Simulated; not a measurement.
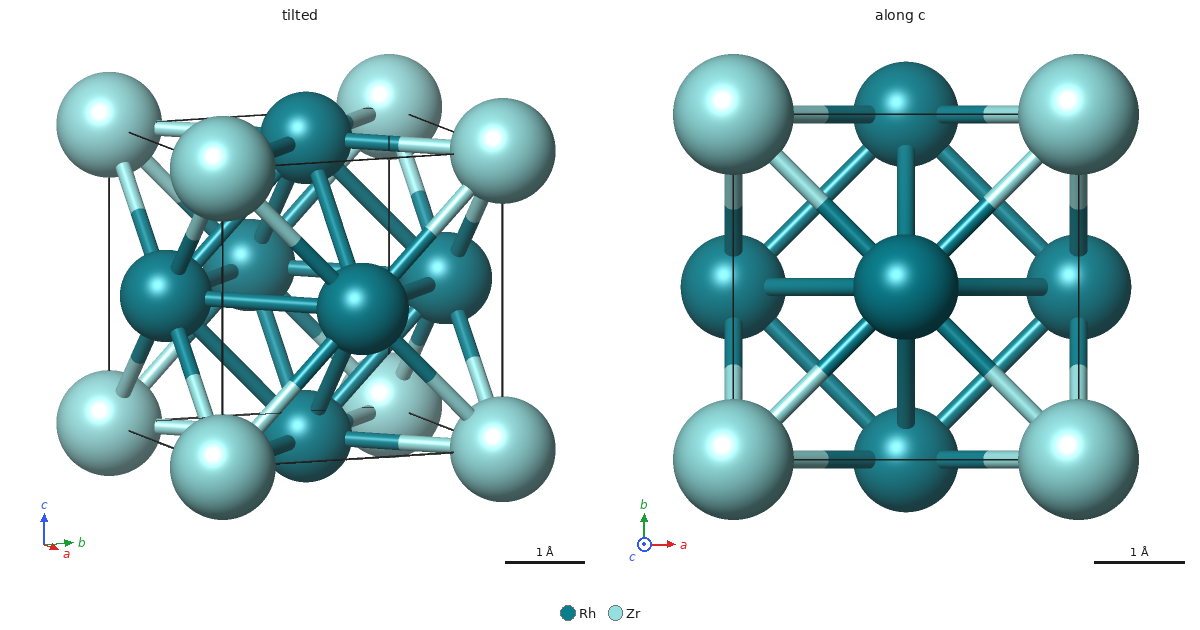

The figure gives a ball-and-stick picture of the atoms, viewed slightly off an axis and along the c axis. One conventional unit cell is framed, with atoms on its boundary repeated. Cell: a = 3.86 Å, b = 3.86 Å, c = 3.86 Å, α = 90.00°, β = 90.00°, γ = 90.00°.

Note that this is a generated cell, made by putting these elements into a known structure type (the compound may or may not exist in this form), and that it hasn't been relaxed. It was run through an electronic-structure code as a DFT input.

Explain the picture.

Answer. This is ZrRh3. It is primitive cubic, space group Pm-3m (No. 221). The arrangement is known as Cu₃Au (L1₂) type. Atoms per cell: 4 (1 Zr, 3 Rh). Each Rh is bonded to eight Rh and four Zr in a cuboctahedral arrangement (about 2.7 Å to Rh, 2.7 Å to Zr). Each Zr has twelve Rh in a cuboctahedral arrangement at about 2.7 Å. The bonds build a three-dimensional framework.

The calculation used an electronic-structure code, DFT, PAW plane waves, r2SCAN, spin-orbit, with plane waves up to 500 eV, k-point mesh 9×9×9, Fermi-Dirac smearing of 0.1 eV, no moments seeded, so the run stays non-magnetic, spinor wavefunctions.

Does it come out as a metal, or with a gap?

Answer. A metal: bands cross the Fermi level.

List the Bader charges.

Answer. Zr +1.72 e; Rh -0.57 e.

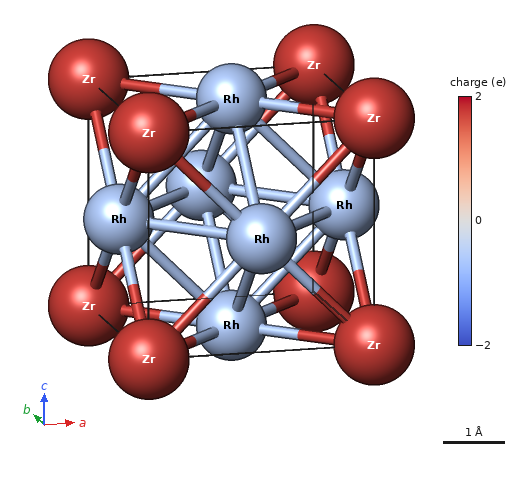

The atoms coloured by those charges. The run's cell of 4 atoms is drawn.

Is this the optimised geometry for these settings?

Answer. No. All forces vanish to within 0.01 eV/Å. The pressure is 15.2 GPa, so the cell would expand.

Timing: the run behind this (4 atoms in its input) took 86 s (wall time) on 2 threads (processor not recorded). Command: `dft run input.yaml --threads 2 --pin off --max-ram 5120MiB --backend cpu --events-out ev --progress --plain --runs-dir out`. The program was a development build.
